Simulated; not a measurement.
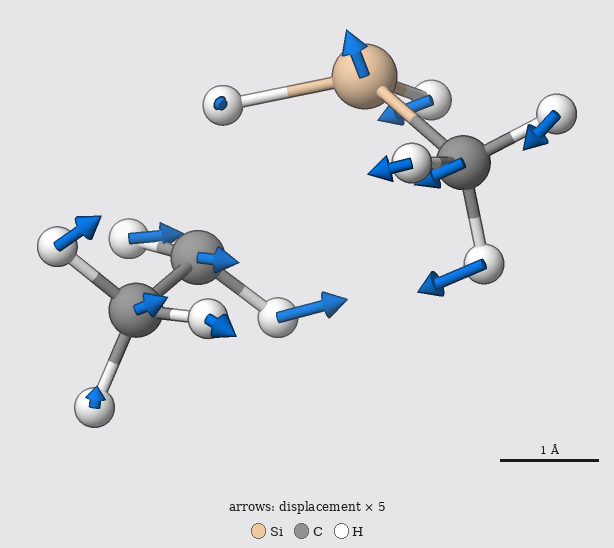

A constrained relaxation of C3H10Si. The starting structure is drawn; blue arrows show the displacements, magnified 5 times. The two geometries are superimposed by the best rigid fit.

Style: ball-and-stick. Shown from a free direction.

The reaction that was planned forms C2–H4 and breaks Si1–C2, Si1–H4 (atoms numbered from 1 in input order).

These are results of an electronic-structure code, RKS PBE0-D4/def2-SVP, not measurements.

Input file:
```yaml
crystal:
  periodic: [false, false, false]
  atoms:
    - {symbol: Si, position_ang: [-0.337800, 1.663700, 0.344500]}
    - {symbol: C, position_ang: [1.242500, -0.335800, 0.397400]}
    - {symbol: C, position_ang: [1.092300, -1.259800, -0.778000]}
    - {symbol: H, position_ang: [0.902700, 1.112000, -0.241500]}
    - {symbol: H, position_ang: [-0.253200, 1.859100, 1.793200]}
    - {symbol: C, position_ang: [-1.943200, 0.711300, 0.005400]}
    - {symbol: H, position_ang: [0.709300, -0.681400, 1.273600]}
    - {symbol: H, position_ang: [2.272500, -0.106600, 0.647400]}
    - {symbol: H, position_ang: [1.494900, -2.252200, -0.554500]}
    - {symbol: H, position_ang: [1.620600, -0.876600, -1.650200]}
    - {symbol: H, position_ang: [0.042400, -1.382300, -1.040000]}
    - {symbol: H, position_ang: [-2.029200, -0.173200, 0.635600]}
    - {symbol: H, position_ang: [-2.813600, 1.334900, 0.197300]}
    - {symbol: H, position_ang: [-2.000100, 0.386900, -1.030300]}
basis:
  gaussian: {orbitals: def2-SVP}
hamiltonian: {xc: pbe0, dispersion: d4}
relax: {f_tol: 0.04, max_steps: 150, escape_saddle: false, constraints: [{distance: [1, 3]}, {distance: [0, 1]}, {distance: [0, 3]}]}
```

Command:
```bash
dft run in.yaml --threads 4 --pin off --events-out ev --progress --plain --max-ram 9574MiB
```

Which element moves most?

Answer. Hydrogen: up to 0.16 Å, against 0.12 Å for carbon.

What did the optimiser do to the structure, and how much energy did it gain?

Answer. After 4 geometry steps the energy has fallen by 3.06 kcal/mol. The largest force component left free by the constraints goes from 0.9 to 0.025 eV/Å. H12 moves most after the best rigid fit: 0.16 Å. By element the largest moves are H 0.16 Å, C 0.12 Å, Si 0.11 Å. Some distances before and after: Si1–H5 1.464 → 1.508 Å, C2–H7 1.082 → 1.095 Å, C3–H10 1.089 → 1.101 Å, Si1–C6 1.897 → 1.905 Å. Bond angles that change, for instance: H4–Si1–H5 113.2° → 105.9°, H4–Si1–C6 116.9° → 112.2°, C3–C2–H7 112.8° → 115.6°.

The PBE0-D4/def2-SVP run behind this (14 atoms in its input) took 7 s of wall time on 4 threads of Arm Neoverse V2. The host was shared, and the program was a development build.
